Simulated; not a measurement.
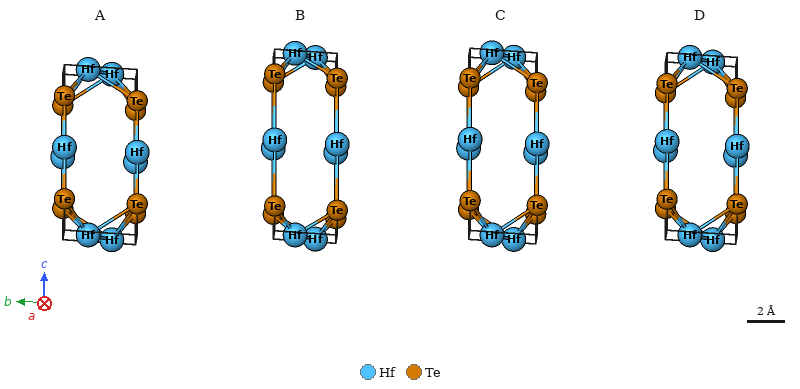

4 geometries from one relaxation of crystalline Hf$_{3}$Te$_{2}$ (a generated structure, set up in P6/mmm) (coarse preliminary run), in shuffled order. A ball-and-stick model of the cell of the calculation, seen from a free direction.

Theory: DFT PBE, scalar-relativistic, plane waves, PAW. (plane-wave cutoff 420 eV; k-point mesh 6 × 6 × 2; occupations gaussian; smearing width 0.1 eV; no spin polarisation; cell and atoms relaxed; force threshold 0.04 eV/Å; at most 70 steps)

Order the frames from highest to lowest energy.

B, C, D, A. They are steps 0, 2, 3, 10, at +8.975 eV per cell of the calculation, +1.876 eV per cell of the calculation, +0.625 eV per cell of the calculation relative to the last. The largest moves relative to the cell, 0.47 Å, are those of Te atoms. Hf stays in place. Cell: a = b 3.966 → 4.621 Å (+16.5 %), c 9.939 → 9.056 Å (−8.9 %). Volume +23.7 %. Among the contacts that change: Hf–Te 3.612 → 2.818 Å, Te–Te 2.714 → 3.420 Å, Hf–Te 2.662 → 3.169 Å, Hf–Hf 2.290 → 2.668 Å. The space group stays P6/mmm (No. 191). Over 8 accepted moves (10 points after the start) the energy falls by 8.975 eV per cell of the calculation. The largest force component goes from 12 to 0.0025 eV/Å. The pressure goes from 41.85 to 0.11 GPa. At 2 points the geometry stayed and the basis and grid were re-selected for the new cell (energy shift of 49.9 meV per cell of the calculation at most each time). The run took 110 s on 1 thread of Arm Neoverse V1, with other jobs on the host, peak memory 0.48 GiB.
